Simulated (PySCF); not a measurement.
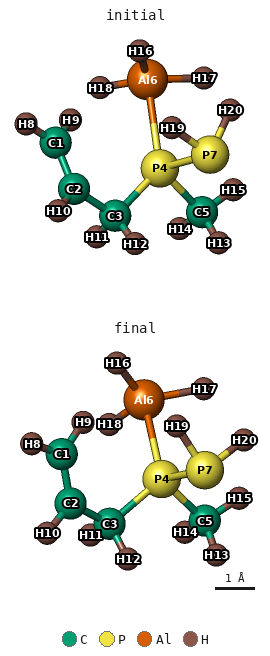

The structure of C4H13AlP2 before (top) and after (bottom) a relaxation, at one scale.

Style: ball-and-stick. Shown at a tilt.

The start comes from GFN2-xTB. Its atoms were then displaced at random by about 0.01 Å.

The calculation used PySCF, PBE0-D3(BJ)/def2-SVP geometry optimisation, gas phase. 

Question: What changed between the two?

Answer: The atom that moves furthest after the best rigid fit is H9 (1.03 Å). By element the largest moves are H 1.03 Å, C 0.55 Å, Al 0.44 Å, P 0.30 Å. Near-neighbour distances that change, for instance: P4–P7 2.156 → 2.214 Å, P7–H19 1.381 → 1.426 Å, P4–C5 1.873 → 1.831 Å, Al6–H16 1.569 → 1.605 Å. Among the angles between lasting bonds that change: Al6–P4–P7 101.3° → 117.1°, C3–P4–Al6 132.5° → 121.5°, C5–P4–Al6 116.9° → 109.0°. Among other motions, groups turn about P4–P7 by about 20°. After 18 geometry steps the energy has fallen by 9.19 kcal/mol.

Timing: the PBE0-D3(BJ)/def2-SVP geometry optimisation behind this (20 atoms in its input) needed 8.5 min (wall time) on one thread of Arm Neoverse N1, with a peak memory of 0.73 GiB. The host was shared with other jobs.
